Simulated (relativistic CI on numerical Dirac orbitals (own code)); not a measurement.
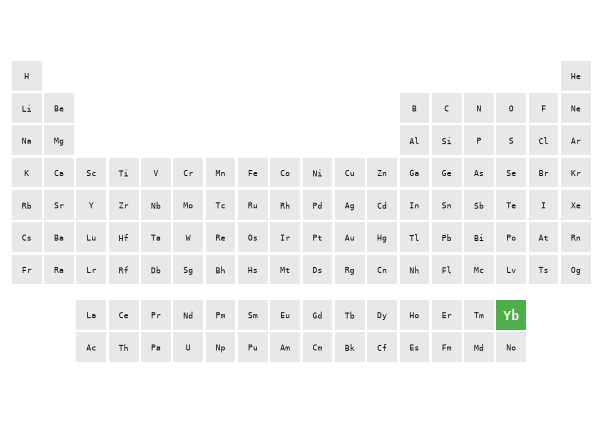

Figure 1. The place of ytterbium in the periodic table.

## Yb²⁺: relativistic CI calculation

- system: Yb²⁺.
- method: Dirac-Coulomb-Breit CI, KLI orbitals optimised for each configuration, model QED (radiative potential, 1s self-energy scaled to tabulated hydrogen-like ionisation energies), numerical settings as typed (relativistic CI on numerical Dirac orbitals, in-house)

Input file:
```
atom Yb  Z=70  charge=2  electrons=68
nucleus A=174  rms_radius_fm=5.3108
hamiltonian dirac-coulomb  breit=on  qed=on  c_scale=1
orbitals kli  potential=per-configuration
slater_scale 1
correlation none
mixing on
grid step=0.0125 r_max=86.5
scf mixing=0.4 start=green max_iterations=51 tolerance=2e-08 node_fill=0.05
configurations
  [Kr] 4d10 4f14 5p7
  [Xe] 4f13 6s
  [Xe] 4f13 5d
end
```

Launched within a batch (the task file carries these settings):
```bash
python <driver script> task.json out
```

The program writes its results to a structured record and prints no log; tables and figures of this report are taken from that record.

Outcome:

```
quantity                      value
 outcome     refused by the program
hardware  1 CPU thread, shared host
```

What went wrong:

One thing in this input was made wrong on purpose: configuration. The program refused the input; the driver noted: configuration [Kr] 4d10 4f14 5p7: a shell holds more than 4l+2 electrons.
